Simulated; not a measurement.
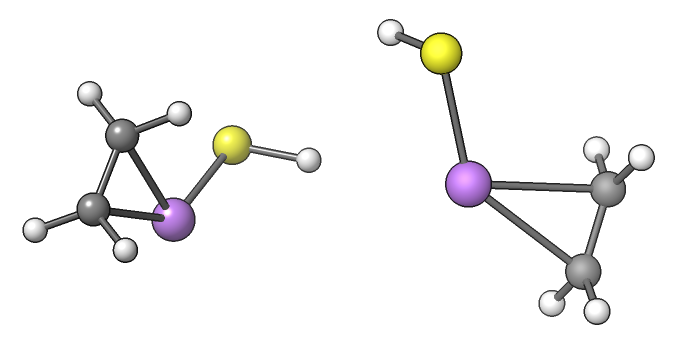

Two views of one molecule. Colours: lithium purple, sulfur yellow, carbon grey, hydrogen white.

The geometry was computed by an optimisation with PBE0-D4/def2-TZVP. No frequency run is at hand to confirm it as a minimum.

Description:

The molecule is C2H5LiS. This geometry has C1 symmetry. Coordination, clear cases only: 1 S bent.

The parts below concern this one geometry. Atoms keep their numbers from picture to picture.

Shape

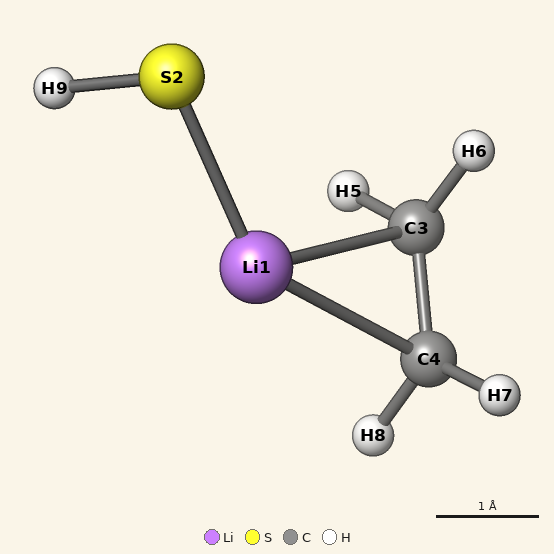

Numbered structure. No frequency run is at hand to confirm it as a minimum.

List the bonds and their lengths.

```
  bond  length (Å)
Li1–S2       2.159
Li1–C3       2.356
Li1–C4       2.400
 S2–H9       1.344
 C3–C4       1.333
 C3–H5       1.085
 C3–H6       1.085
 C4–H7       1.086
 C4–H8       1.086
```

Electronic properties

No frequency run is at hand to confirm it as a minimum. Method: RKS PBE0-D4/def2-TZVPP.

Predict the main results.

- HOMO energy (Kohn–Sham orbital): −5.44 eV
- LUMO energy (Kohn–Sham orbital): −1.60 eV
- HOMO–LUMO gap: 3.84 eV
- dispersion correction: −10.3 kJ/mol

Dipole moment

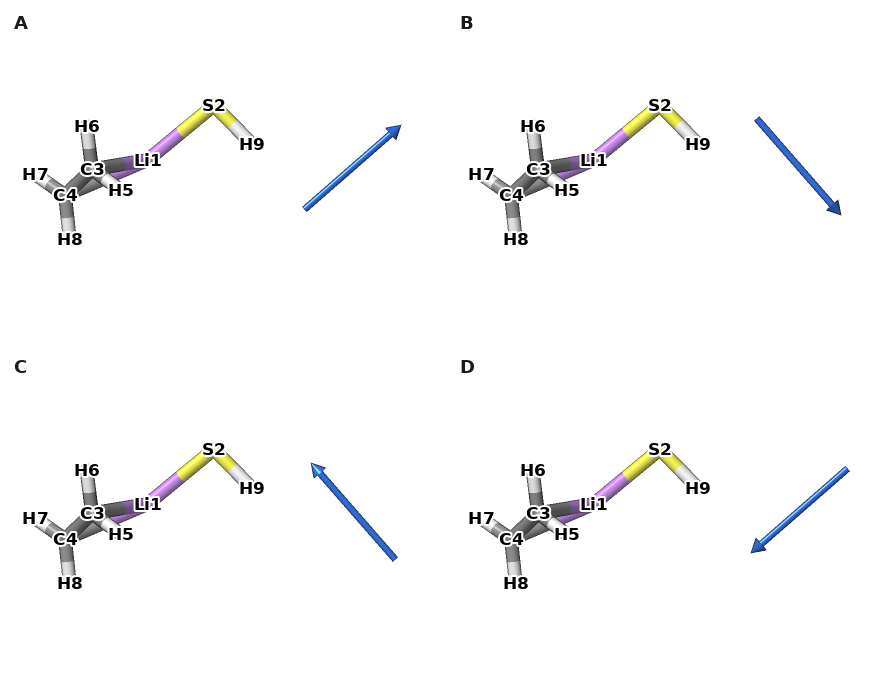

The same molecule four times, each with an arrow. No frequency run is at hand to confirm it as a minimum. Level of theory: RKS PBE0-D4/def2-TZVP.

Which arrow points along the dipole moment, from the negative to the positive end?

D. The dipole moment is 7.04 D; it points from the side of S2, H9 to the side of H8 (the outermost atoms at the two ends).

Charges

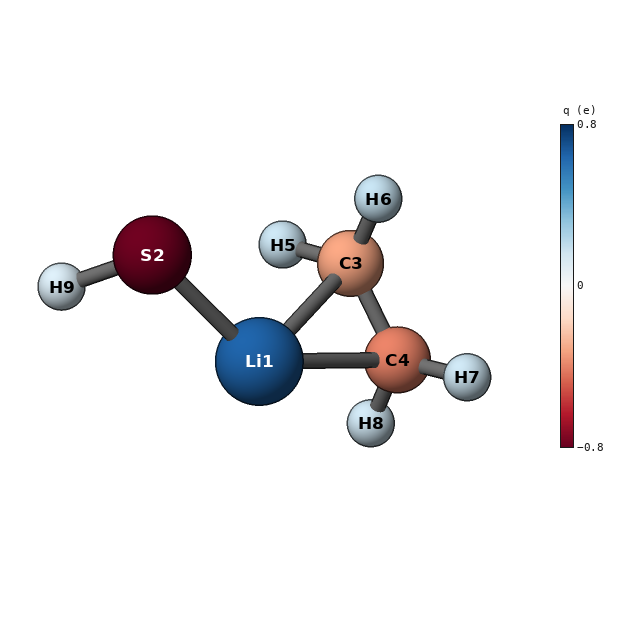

Atoms are coloured by their Mulliken charges. No frequency run is at hand to confirm it as a minimum. Level of theory: RKS PBE0-D4/def2-TZVP.

Give the Mulliken charges atom by atom.

```
atom  value (e)
 Li1       0.64
  S2      −0.79
  C3      −0.32
  C4      −0.40
  H5       0.18
  H6       0.20
  H7       0.18
  H8       0.17
  H9       0.13
```

Mulliken values depend strongly on the basis set and can even reverse the polarity of a bond.

Wall-clock times with 9 atoms in the input: PBE0-D4/def2-TZVPP, 4.7 s; PBE0-D4/def2-TZVP, 95 s. They ran on 2 threads of Intel Xeon Platinum 8175M. Launch command: `dft run in.yaml --threads 2 --pin off --events-out ev --progress --plain --max-ram 4352MiB`. The times give a sense of scale, and aren't a controlled comparison. The hosts were shared, so the times are rough. The program was a development build.
